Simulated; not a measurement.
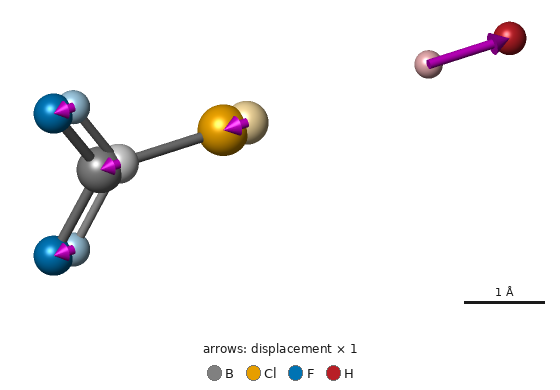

A relaxation of BHClF₂ (multiplicity 2). The starting structure is drawn faded, the final one solid; purple arrows show the displacements, at their true length. The two geometries are superimposed by the best rigid fit.

Style: ball-and-stick. Shown from a free direction.

The run was meant to prepare an end point of a later path (reaction) calculation, from a guessed geometry; whether the relaxed structure still is that end point isn't judged here.

All numbers below come from UHF/def2-SVP. Settings: collinear spin; force threshold 0.03 eV/Å; at most 50 steps.

**What happened in the run?**

The energy falls by 3.47 kcal/mol in 10 accepted moves (11 points after the start). Largest force component: 1.7 eV/Å at the start, 0.011 eV/Å at the end. The line search rejected the trial step at point 7 of the run, counted from 0. The H atom moves most after the best rigid fit: 1.15 Å. By element the largest moves are H 1.15 Å, Cl 0.33 Å, F 0.28 Å, B 0.27 Å. Among the contacts that change: B–Cl 1.813 → 1.748 Å, B–F 1.293 → 1.298 Å. Cost: 12 s on 1 thread of Arm Neoverse V1 (shared host), peak memory 0.12 GiB.

Limits of the set-up: the start holds two separate molecules, 2.6 Å apart at their closest, whose relative position is a soft coordinate and is computed without a dispersion correction; Hartree-Fock leaves out electron correlation.
